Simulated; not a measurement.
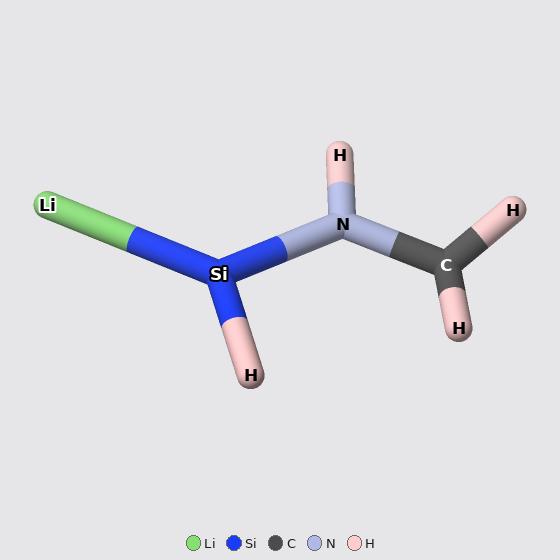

Starting geometry of the run.

The calculation was set up as follows.

```yaml
crystal:
  periodic: [false, false, false]
  atoms:
    - {symbol: Li, position_ang: [-1.602372, 1.226782, -2.853829]}
    - {symbol: Si, position_ang: [-0.224071, 1.016358, -0.933331]}
    - {symbol: C, position_ang: [0.391413, -0.736178, 1.237874]}
    - {symbol: N, position_ang: [-0.143790, -0.487189, -0.004127]}
    - {symbol: H, position_ang: [0.488597, 2.036586, -0.074021]}
    - {symbol: H, position_ang: [-0.570283, -1.320741, -0.408720]}
    - {symbol: H, position_ang: [1.002240, 0.027420, 1.647029]}
    - {symbol: H, position_ang: [0.735300, -1.716599, 1.447912]}
basis:
  gaussian: {orbitals: def2-SVP}
hamiltonian: {xc: pbe, dispersion: d4}
relax: {f_tol: 0.03, max_steps: 250}
```

Command:

```sh
dft run in.yaml --threads 2 --pin off --events-out ev --progress --plain --max-ram 4352MiB
```

Result (its end):

```
mean field -10660.16268213 eV, -391.7537528505 hartree, gradient 1.2e-5 eV, S^2 0.000000; 2 other end points of the search recorded, 0 dependent functions left out
the calculation of the forces begins
reference -10660.16273005 eV, -391.7537546117 hartree; 17, 17 occupied and 58, 58 virtual orbitals, 894 factors
Total energy: -10660.31932696 eV, -391.7595094419 hartree
Atom 0 at    -2.004219     1.251032    -2.285991 Å, force    -0.000588    -0.001120    -0.000315 eV/Å
Atom 1 at     0.233301     0.927219    -1.270834 Å, force     0.004462    -0.001992     0.007381 eV/Å
Atom 2 at     0.376884    -0.706824     1.165838 Å, force     0.005925    -0.010302     0.000523 eV/Å
Atom 3 at     0.082777    -0.485072    -0.112178 Å, force    -0.005497     0.010758    -0.017268 eV/Å
Atom 4 at     0.528125     1.987540    -0.194359 Å, force     0.000009    -0.001754     0.002770 eV/Å
Atom 5 at    -0.174457    -1.346195    -0.614625 Å, force    -0.002572    -0.006044     0.007360 eV/Å
Atom 6 at     0.664869     0.146792     1.796302 Å, force    -0.002402     0.003669     0.001264 eV/Å
Atom 7 at     0.369753    -1.728054     1.574632 Å, force     0.000663     0.006786    -0.001716 eV/Å
Dipole moment:    -0.971319    -0.212732    -0.407823 e Å
```

The calculation behind this (8 atoms in its input) took 19 s on 2 threads of Arm Neoverse V1. The host was shared with other jobs. The program was a development build.
